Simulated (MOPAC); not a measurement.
**Si2H4Cl2O (SMILES Cl[SiH2]O[SiH2]Cl) at PM3**

What is the vertical ionisation energy of Si2H4Cl2O at PM3? 

The results are computed with MOPAC 23.2.5.

4 further runs of the same task are left out: 1 that didn't finish, 3 set aside as unsound or not needed.

### 1 The molecule

Si2H4Cl2O has 9 atoms, charge 0, and is taken as a singlet. As SMILES, `Cl[SiH2]O[SiH2]Cl`. The shape was relaxed beforehand at PM3. This is one conformer, not always the lowest.

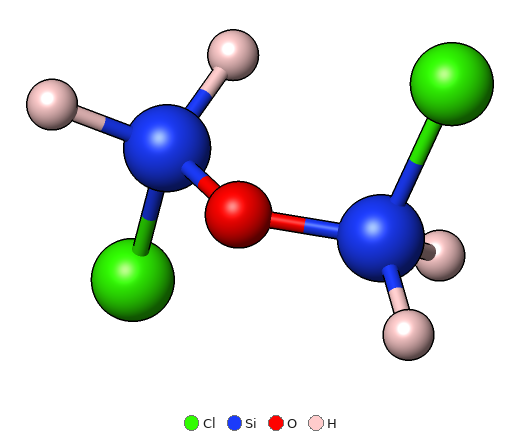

Viewed from a chosen angle; chlorine green, silicon blue, oxygen red, hydrogen pink.

### 2 Vibrational wavenumbers at PM3

Input file mol.mop:

```
PM3 THERMO(298,398,100) FORCE AUX(PRECISION=9) THREADS=1
Cl2H4OSi2 charge 0

Cl    -2.139144 +1     1.408569 +1     1.264669 +1
Si    -0.064860 +1     1.231072 +1     0.866128 +1
O      0.140115 +1    -0.333609 +1     0.348468 +1
Si    -0.049262 +1    -0.885666 +1    -1.206373 +1
Cl     1.819842 +1    -0.536427 +1    -2.143084 +1
H      0.265055 +1     2.293771 +1    -0.137123 +1
H      0.652233 +1     1.459555 +1     2.160168 +1
H     -0.277537 +1    -2.365079 +1    -1.219303 +1
H     -1.074876 +1    -0.166888 +1    -2.028636 +1
```

Launch:

```console
$ mopac mol.mop
```

mol.out:

```text
MOPAC v23.2.5
PM3 CALCULATION RESULTS

 *  PM3        - The PM3 Hamiltonian to be used
 *  FORCE      - FORCE CALCULATION SPECIFIED
 *  THREADS=1  - MULTI-THREADING NOT USED
 *  AUX        - OUTPUT AUXILIARY INFORMATION
 *  THERMO     - THERMODYNAMIC QUANTITIES TO BE CALCULATED
PM3 THERMO(298,398,100) FORCE AUX(PRECISION=9) THREADS=1
 Cl2H4OSi2 charge 0

   ATOM   CHEMICAL          X               Y               Z
  NUMBER   SYMBOL      (ANGSTROMS)     (ANGSTROMS)     (ANGSTROMS)

     1      Cl         -2.13914400  *   1.40856900  *   1.26466900  *
     2      Si         -0.06486000  *   1.23107200  *   0.86612800  *
     3       O          0.14011500  *  -0.33360900  *   0.34846800  *
[... 5 lines of this table left out ...]
     9       H         -1.07487600  *  -0.16688800  *  -2.02863600  *

          CARTESIAN COORDINATES

    NO.       ATOM           X           Y           Z

     1        Cl         -2.1391      1.4086      1.2647
     2        Si         -0.0649      1.2311      0.8661
     3         O          0.1401     -0.3336      0.3485
[... 5 lines of this table left out ...]
     9         H         -1.0749     -0.1669     -2.0286

           Empirical Formula: H4 O Cl2 Si2  =     9 atoms

      MOLECULAR POINT GROUP   :   C2

      RHF CALCULATION, NO. OF DOUBLY OCCUPIED LEVELS = 16

          HEAT OF FORMATION =    -172.538120 KCALS/MOLE

          CARTESIAN COORDINATE DERIVATIVES

   NUMBER  ATOM         X            Y            Z

     1      Cl     -0.000416    -0.000307     0.001486
     2      Si      0.002151     0.017086     0.002839
     3       O     -0.008809     0.008660     0.009119
[... 5 lines of this table left out ...]
     9       H     -0.003339     0.003930    -0.002183

 DIPOLE           X         Y         Z       TOTAL
 POINT-CHG.    -0.001    -0.004     0.012     0.012
 HYBRID         0.049     0.112    -0.238     0.268
 SUM            0.048     0.108    -0.227     0.256

          GRADIENT NORM =   0.04250

          MOLECULAR WEIGHT =  147.11

          ROTATIONAL CONSTANTS IN CM(-1)

          A =    0.17660398   B =    0.02616229   C =    0.02431459

           PRINCIPAL MOMENTS OF INERTIA IN UNITS OF 10**(-40)*GRAM-CM**2

          A =      158.5058   B =     1069.9657   C =     1151.2740

          ORIENTATION OF MOLECULE IN FORCE CALCULATION

    NO.       ATOM         X         Y         Z

     1         Cl      -2.3901   -1.2426   -0.7672
     2         Si      -0.2705   -1.2426   -0.7672
     3          O       0.1585    0.3618   -0.7672
[... 5 lines of this table left out ...]
     9          H      -0.5975    1.0131    1.7145

    FIRST DERIVATIVES WILL BE USED IN THE CALCULATION OF SECOND DERIVATIVES

          ESTIMATED TIME TO COMPLETE CALCULATION =        0.42 SECONDS

    FOR POINT-GROUP C2   THERE ARE   2 UNIQUE SYMMETRY FUNCTIONS.

 STEP:   1 TIME =     0.01 SECS, INTEGRAL =      0.01 TIME LEFT: 172799.99
 STEP:   2 TIME =     0.01 SECS, INTEGRAL =      0.02 TIME LEFT: 172799.98
 STEP:   3 TIME =     0.00 SECS, INTEGRAL =      0.02 TIME LEFT: 172799.98
 STEP:   4 TIME =     0.00 SECS, INTEGRAL =      0.02 TIME LEFT: 172799.98
 STEP:   5 TIME =     0.01 SECS, INTEGRAL =      0.02 TIME LEFT: 172799.98
 STEP:   6 TIME =     0.01 SECS, INTEGRAL =      0.03 TIME LEFT: 172799.97
 STEP:   7 TIME =     0.01 SECS, INTEGRAL =      0.04 TIME LEFT: 172799.96
 STEP:   8 TIME =     0.00 SECS, INTEGRAL =      0.04 TIME LEFT: 172799.96
 STEP:   9 TIME =     0.00 SECS, INTEGRAL =      0.04 TIME LEFT: 172799.96
 STEP:  10                       INTEGRAL =      0.04 TIME LEFT: 172799.96
 STEP:  11                       INTEGRAL =      0.04 TIME LEFT: 172799.96
 STEP:  12                       INTEGRAL =      0.04 TIME LEFT: 172799.96
 STEP:  13                       INTEGRAL =      0.04 TIME LEFT: 172799.96
 STEP:  14                       INTEGRAL =      0.04 TIME LEFT: 172799.96
 STEP:  15                       INTEGRAL =      0.04 TIME LEFT: 172799.96
 STEP:  16 TIME =     0.01 SECS, INTEGRAL =      0.05 TIME LEFT: 172799.95
 STEP:  17 TIME =     0.01 SECS, INTEGRAL =      0.05 TIME LEFT: 172799.95
 STEP:  18 TIME =     0.00 SECS, INTEGRAL =      0.05 TIME LEFT: 172799.95
 STEP:  19 TIME =     0.01 SECS, INTEGRAL =      0.06 TIME LEFT: 172799.94
 STEP:  20 TIME =     0.00 SECS, INTEGRAL =      0.06 TIME LEFT: 172799.94
 STEP:  21 TIME =     0.00 SECS, INTEGRAL =      0.06 TIME LEFT: 172799.94
 STEP:  22                       INTEGRAL =      0.06 TIME LEFT: 172799.94
 STEP:  23                       INTEGRAL =      0.06 TIME LEFT: 172799.94
 STEP:  24                       INTEGRAL =      0.06 TIME LEFT: 172799.94
 STEP:  25                       INTEGRAL =      0.06 TIME LEFT: 172799.94
 STEP:  26                       INTEGRAL =      0.06 TIME LEFT: 172799.94
 STEP:  27                       INTEGRAL =      0.06 TIME LEFT: 172799.94

(To convert to Hartree/Bohr^2, multiply by (10^(-21) x N x a0^2)/(4.184 x 627.51) =  0.0642)

           FORCE MATRIX IN MILLIDYNES/ANGSTROM

                 Cl  1      Si  2       O  3      Si  4      Cl  5       H  6
 ------------------------------------------------------------------------------
    Cl    1   1.349877
    Si    2   0.984027   7.750431
     O    3   0.292963   4.933444   9.117032
    Si    4   0.059017   0.534297   4.933587   7.750431
[... 4 lines of this table left out ...]
     H    9   0.008781   0.046105   0.260970   1.948500   0.173007   0.005446

                  H  7       H  8       H  9
 ------------------------------------------
     H    7   2.165643
     H    8   0.010905   2.165643
     H    9   0.002988   0.166883   2.147299

          HEAT OF FORMATION =    -172.538120 KCALS/MOLE

[... 34 lines left out ...]
           MASS-WEIGHTED COORDINATE ANALYSIS (NORMAL COORDINATES)
[... 35 lines left out ...]
 TRANSITION DIPOLE   0.5939         Cl1 -- Si2         +11.9% (735.0%)      0.0%
[... 7 lines left out ...]
 TRANSITION DIPOLE   0.6090         O 3 -- Si4         +12.3% (579.8%)      1.8%
[... 7 lines left out ...]
 TRANSITION DIPOLE   0.3511         Si2 -- O 3         +12.0% (178.4%)      0.0%
[... 7 lines left out ...]
 TRANSITION DIPOLE   0.0001         O 3 -- Si4         +14.0% (172.6%)      0.2%
[... 7 lines left out ...]
 TRANSITION DIPOLE   1.4304         Si2 -- O 3         +21.5% ( 95.4%)      0.5%
[... 7 lines left out ...]
 TRANSITION DIPOLE   0.5867         Cl1 -- Si2         +18.5% ( 75.7%)     98.6%
[... 7 lines left out ...]
 TRANSITION DIPOLE   3.4584         Cl1 -- Si2         +17.4% ( 73.6%)     98.6%
[... 7 lines left out ...]
 TRANSITION DIPOLE   0.3084         Si2 -- H 7         +20.0% ( 68.0%)      9.7%
[... 7 lines left out ...]
 TRANSITION DIPOLE   0.7432         Si2 -- H 6         +18.8% ( 65.9%)      5.7%
[... 5 lines left out ...]
 VIBRATION         10    5B          ATOM PAIR     ENERGY CONTRIBUTION    RADIAL
 FREQUENCY           656.19         Si2 -- H 7         +26.5% ( 55.7%)      0.3%
 TRANSITION DIPOLE   0.0598         Si4 -- H 8         +26.5% ( 55.7%)      0.3%
 TRAVEL (Ang.)       0.6461         Si2 -- H 6         +22.6% ( 51.4%)      1.7%
 REDUCED MASS        0.2462         Si4 -- H 9         +22.6% ( 51.4%)      1.7%
 EFFECTIVE MASS      1.3001
 FORCE CONSTANT      0.0625

 VIBRATION         11    6A          ATOM PAIR     ENERGY CONTRIBUTION    RADIAL
 FREQUENCY           663.51         Si4 -- H 8         +18.8% ( 59.7%)     25.0%
 TRANSITION DIPOLE   0.0751         Si2 -- H 7         +18.8% ( 59.7%)     25.1%
 TRAVEL (Ang.)       0.3415         Si4 -- H 9         +12.9% ( 49.5%)      0.9%
 REDUCED MASS        0.8713         Si2 -- H 6         +12.9% ( 49.5%)      0.9%
 EFFECTIVE MASS      7.9444         Si2 -- Si4         +11.1% ( 45.9%)     99.7%
 FORCE CONSTANT      0.2260

 VIBRATION         12    7A          ATOM PAIR     ENERGY CONTRIBUTION    RADIAL
 FREQUENCY           745.85         Si4 -- H 9         +27.6% ( 53.8%)      4.9%
 TRANSITION DIPOLE   0.0172         Si2 -- H 6         +27.6% ( 53.8%)      4.9%
 TRAVEL (Ang.)       0.3822         O 3 -- Si4         +11.5% ( 34.7%)     33.7%
 REDUCED MASS        0.6189         Si2 -- O 3         +11.5% ( 34.7%)     33.7%
 EFFECTIVE MASS      4.4326
 FORCE CONSTANT      0.2028

 VIBRATION         13    6B          ATOM PAIR     ENERGY CONTRIBUTION    RADIAL
 FREQUENCY           756.92         Si4 -- H 9         +25.0% ( 49.2%)      0.1%
 TRANSITION DIPOLE   1.6787         Si2 -- H 6         +25.0% ( 49.2%)      0.1%
 TRAVEL (Ang.)       0.5648         Si2 -- H 7         +21.2% ( 45.2%)      0.0%
 REDUCED MASS        0.2793         Si4 -- H 8         +21.2% ( 45.2%)      0.0%
 EFFECTIVE MASS      2.1356
 FORCE CONSTANT      0.0943

 VIBRATION         14    8A          ATOM PAIR     ENERGY CONTRIBUTION    RADIAL
 FREQUENCY           776.61         O 3 -- Si4         +18.3% ( 54.6%)     57.3%
 TRANSITION DIPOLE   0.9596         Si2 -- O 3         +18.3% ( 54.6%)     57.3%
 TRAVEL (Ang.)       0.2037         Si4 -- H 8         +12.8% ( 45.6%)      0.2%
 REDUCED MASS        2.0925         Si2 -- H 7         +12.8% ( 45.6%)      0.2%
 EFFECTIVE MASS     11.7382         Si2 -- Si4         +10.6% ( 41.5%)     92.1%
 FORCE CONSTANT      0.7435

 VIBRATION         15    7B          ATOM PAIR     ENERGY CONTRIBUTION    RADIAL
 FREQUENCY           857.22         Si2 -- H 7         +24.6% ( 42.7%)      0.8%
 TRANSITION DIPOLE   0.8704         Si4 -- H 8         +24.6% ( 42.7%)      0.8%
 TRAVEL (Ang.)       0.5618         Si4 -- H 9         +22.6% ( 40.9%)      1.1%
 REDUCED MASS        0.2492         Si2 -- H 6         +22.6% ( 40.9%)      1.1%
 EFFECTIVE MASS      1.4738
 FORCE CONSTANT      0.1079

 VIBRATION         16    9A          ATOM PAIR     ENERGY CONTRIBUTION    RADIAL
 FREQUENCY           869.65         Si2 -- H 7         +21.1% ( 46.4%)      1.1%
 TRANSITION DIPOLE   0.4614         Si4 -- H 8         +21.1% ( 46.4%)      1.1%
 TRAVEL (Ang.)       0.4194         Si4 -- H 9         +15.5% ( 39.8%)      3.4%
 REDUCED MASS        0.4408         Si2 -- H 6         +15.5% ( 39.8%)      3.4%
 EFFECTIVE MASS      4.3201
 FORCE CONSTANT      0.1964

 VIBRATION         17    8B          ATOM PAIR     ENERGY CONTRIBUTION    RADIAL
 FREQUENCY          1104.30         Si2 -- O 3         +42.1% ( 88.5%)     88.4%
 TRANSITION DIPOLE   4.5508         O 3 -- Si4         +42.1% ( 88.5%)     88.4%
 TRAVEL (Ang.)       0.0786         Si2 -- Si4          +3.9% ( 26.8%)      0.0%
 REDUCED MASS        9.8864         Cl1 -- Si2          +2.1% ( 19.6%)      3.5%
 EFFECTIVE MASS     18.5070
 FORCE CONSTANT      7.1033

 VIBRATION         18    9B          ATOM PAIR     ENERGY CONTRIBUTION    RADIAL
 FREQUENCY          1909.99         Si4 -- H 9         +36.9% ( 61.5%)     99.6%
 TRANSITION DIPOLE   0.0625         Si2 -- H 6         +36.9% ( 61.5%)     99.6%
 TRAVEL (Ang.)       0.3359         Si4 -- H 8         +12.7% ( 36.1%)     96.5%
 REDUCED MASS        0.3129         Si2 -- H 7         +12.7% ( 36.1%)     96.5%
 EFFECTIVE MASS      1.3953
 FORCE CONSTANT      0.6724

 VIBRATION         19   10A          ATOM PAIR     ENERGY CONTRIBUTION    RADIAL
 FREQUENCY          1910.07         Si2 -- H 6         +36.9% ( 61.5%)     99.6%
 TRANSITION DIPOLE   0.1941         Si4 -- H 9         +36.9% ( 61.5%)     99.6%
 TRAVEL (Ang.)       0.3361         Si2 -- H 7         +12.8% ( 36.1%)     96.6%
 REDUCED MASS        0.3126         Si4 -- H 8         +12.8% ( 36.1%)     96.6%
 EFFECTIVE MASS      1.3940
 FORCE CONSTANT      0.6718

 VIBRATION         20   10B          ATOM PAIR     ENERGY CONTRIBUTION    RADIAL
 FREQUENCY          1926.32         Si4 -- H 8         +37.4% ( 60.8%)     99.3%
 TRANSITION DIPOLE   0.3371         Si2 -- H 7         +37.4% ( 60.8%)     99.3%
 TRAVEL (Ang.)       0.3383         Si4 -- H 9         +12.4% ( 35.0%)     94.4%
 REDUCED MASS        0.3058         Si2 -- H 6         +12.4% ( 35.0%)     94.4%
 EFFECTIVE MASS      1.2082
 FORCE CONSTANT      0.6686

 VIBRATION         21   11A          ATOM PAIR     ENERGY CONTRIBUTION    RADIAL
 FREQUENCY          1926.64         Si2 -- H 7         +37.3% ( 60.8%)     99.2%
 TRANSITION DIPOLE   0.0276         Si4 -- H 8         +37.3% ( 60.8%)     99.2%
 TRAVEL (Ang.)       0.3383         Si2 -- H 6         +12.4% ( 35.0%)     93.8%
 REDUCED MASS        0.3058         Si4 -- H 9         +12.4% ( 35.0%)     93.8%
 EFFECTIVE MASS      1.2281
 FORCE CONSTANT      0.6687

      SYMMETRY NUMBER FOR POINT-GROUP C2  =  2

          SYSTEM IS A GROUND STATE

 Cl2H4OSi2 charge 0

          MOLECULE IS NOT LINEAR

          THERE ARE 21 GENUINE VIBRATIONS IN THIS SYSTEM
          THIS THERMODYNAMICS CALCULATION IS LIMITED TO
          MOLECULES WHICH HAVE NO INTERNAL ROTATIONS

                    CALCULATED THERMODYNAMIC PROPERTIES
                                          *
   TEMP. (K)   PARTITION FUNCTION   H.O.F.    ENTHALPY  HEAT CAPACITY ENTROPY
                                   KCAL/MOL   CAL/MOLE    CAL/K/MOL  CAL/K/MOL

 298.00  VIB.     0.6142D+03                  3342.7447    20.4439    23.9758
         ROT.     0.2492D+06                   888.2803     2.9808    27.6741
         INT.     0.1531D+09                  4231.0250    23.4247    51.6499
[... 13 lines of this table left out ...]
         TOT.                     -169.469    8780.1776    32.7494   101.3654

   *: NOTE: HEATS OF FORMATION ARE RELATIVE TO THE
            ELEMENTS IN THEIR STANDARD STATE AT 298K
              (=  Standard Enthalpy of Formation).

            Hvib:  Zero-point energy is not included.
                   frequencies of less than zero cm-1 are not included.
            Hrot = (3/2)RT
            Htra = (3/2)RT + pV = (5/2)RT

            Heat capacity is Cp, not Cv

           FORCE CONSTANT IN CARTESIAN COORDINATES (Millidynes/A)

    ATOM   CHEMICAL       X               Y               Z
   NUMBER   SYMBOL  FORCE CONSTANT  FORCE CONSTANT  FORCE CONSTANT

      1      Cl        1.329726        0.166903        0.143610
      2      Si        2.260913        6.488450        3.490965
      3       O        0.941821        7.093971        3.842153
[... 5 lines of this table left out ...]
      9       H        0.941219        0.353263        1.372261

 *                    *
 * JOB ENDED NORMALLY *
 *                    *

 TOTAL JOB TIME:             0.12 SECONDS

 == MOPAC DONE ==
```

Wall time 0.14 s (1 thread of Arm Neoverse N1, shared host).

(Part 1 of 2 ends here.)
